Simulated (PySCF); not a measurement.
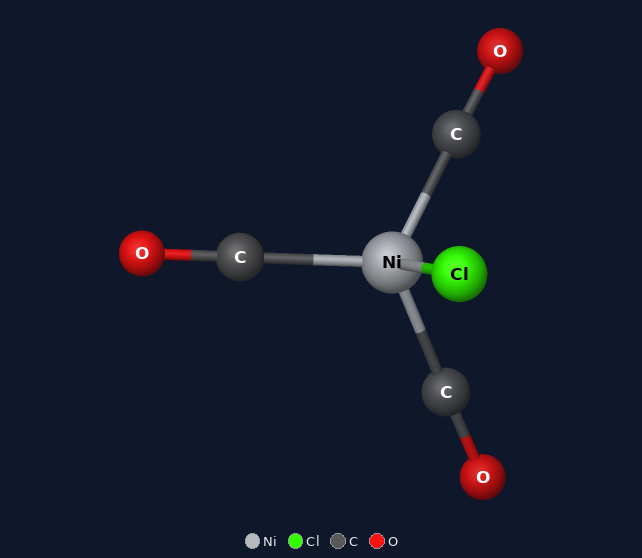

Figure drawn from computed geometries.

Rendered structure (ball-and-stick style). Every bond is drawn as one stick, whatever its order.

State: charge −1, singlet.

**Count the atoms of each element.**

C₃ClNiO₃⁻, 8 atoms: 3 carbon, 1 chlorine, 1 nickel and 3 oxygen.

**How many bonds of each kind are drawn?**

3 C–O, 3 C–Ni, 1 Cl–Ni.

**Give a SMILES string for it.**

[O+]#[C-]->[Ni-]([Cl])(<-[C-]#[O+])<-[C-]#[O+]

Cost: the PBE0-D3(BJ)/def2-SVP geometry optimisation behind this (8 atoms in its input) needed 2.6 min (wall time) on one thread of Arm Neoverse V2, with a peak memory of 0.51 GiB. The host was shared, so the time is rough.
